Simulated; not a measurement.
# HfN/MoSe₂/HfN, plane by plane

A film of MoSe₂ between HfN on both sides, with empty space beyond the electrodes. The atoms were relaxed with PBE with D3(BJ) dispersion.

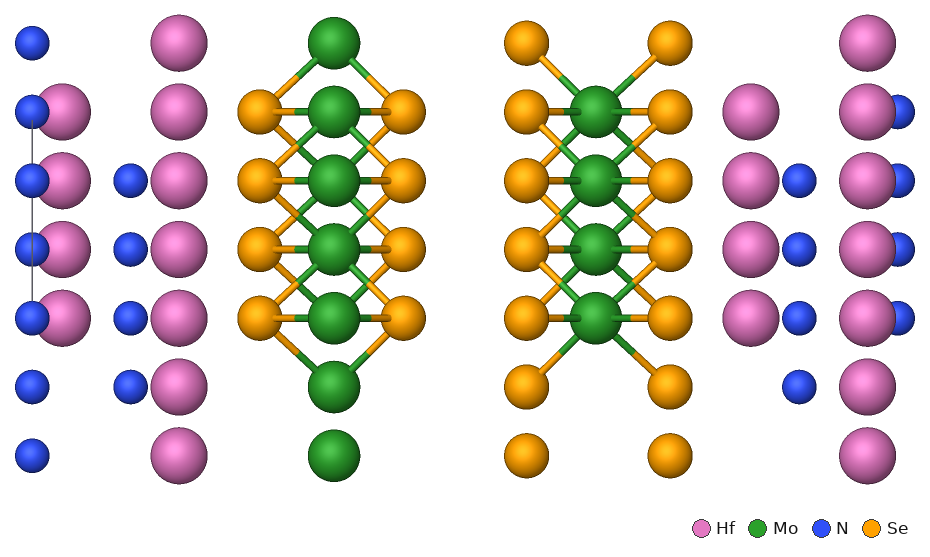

Left to right the picture shows four planes of HfN, six planes that each hold Mo or Se, and four planes of HfN. From its first to its last plane the MoSe₂ film measures 9.84 Å. On both sides the electrode's nearest plane stands 1.94 Å away. To share one net in the plane, the materials are stretched (+) or compressed (−) along the interface: HfN by +3.0 %.

| plane | atoms | distance to the next (Å) |
| --- | --- | --- |
| 1 | 1 N | 0.72 |
| 2 | 1 Hf | 1.64 |
| 3 | 1 N | 1.16 |
| 4 | 1 Hf | 1.94 |
| 5 | 1 Se | 1.78 |
| 6 | 1 Mo | 1.66 |
| 7 | 1 Se | 2.96 |
| 8 | 1 Se | 1.66 |
| 9 | 1 Mo | 1.78 |
| 10 | 1 Se | 1.94 |
| 11 | 1 Hf | 1.16 |
| 12 | 1 N | 1.64 |
| 13 | 1 Hf | 0.72 |
| 14 | 1 N |  |

Run time: 2.2 min on 4 threads of Arm Neoverse V2, shared host (relaxation of atoms, PBE+D3(BJ), Hf2MoSe2N2, 14 atoms, k-mesh 8×8×1, cutoff 420 eV).
